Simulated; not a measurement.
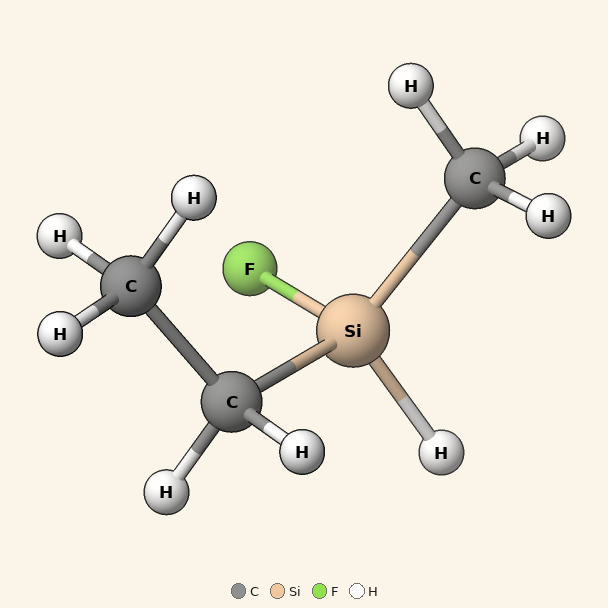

The structure as it stands in the input.

Input file:

```yaml
crystal:
  periodic: [false, false, false]
  atoms:
    - {symbol: C, position_ang: [-1.162528, -0.713398, 1.207099]}
    - {symbol: C, position_ang: [0.103526, 0.140661, 1.223798]}
    - {symbol: Si, position_ang: [1.095701, 0.078961, -0.352533]}
    - {symbol: C, position_ang: [0.128983, 0.615811, -1.845522]}
    - {symbol: F, position_ang: [1.561993, -1.444168, -0.587794]}
    - {symbol: H, position_ang: [-1.693986, -0.662078, 2.160453]}
    - {symbol: H, position_ang: [-1.857741, -0.386777, 0.429441]}
    - {symbol: H, position_ang: [-0.929436, -1.763701, 1.016601]}
    - {symbol: H, position_ang: [0.761719, -0.168969, 2.043442]}
    - {symbol: H, position_ang: [-0.142531, 1.191229, 1.422026]}
    - {symbol: H, position_ang: [2.337401, 0.888081, -0.213799]}
    - {symbol: H, position_ang: [-0.758543, -0.005610, -1.987722]}
    - {symbol: H, position_ang: [-0.197054, 1.654181, -1.738114]}
    - {symbol: H, position_ang: [0.739395, 0.546478, -2.748778]}
basis:
  gaussian: {orbitals: "6-31G*"}
hamiltonian: {xc: {name: r2SCAN}}
correlation: {method: rpa}
md: {timestep: 1 fs, n_steps: 50, ensemble: nvt_nose_hoover, temperature: 1000, initial_velocities: maxwell_boltzmann, seed: 680}
```

Command:

```sh
dft run in.yaml --threads 4 --pin off --events-out ev --progress --plain --max-ram 10444MiB
```

Result:

```
Error: forces are implemented only for Hartree–Fock and Kohn–Sham states of molecules, for MP2, coupled cluster and FCI on these and for active spaces without a correction or with SC-NEVPT2: ask for no forces
```

The input was rejected before any iteration.

Run time: the run behind this (14 atoms in its input) lasted 0.05 s of wall time on 4 threads of AMD EPYC 9R45. The host was shared with other jobs. The program was a development build.
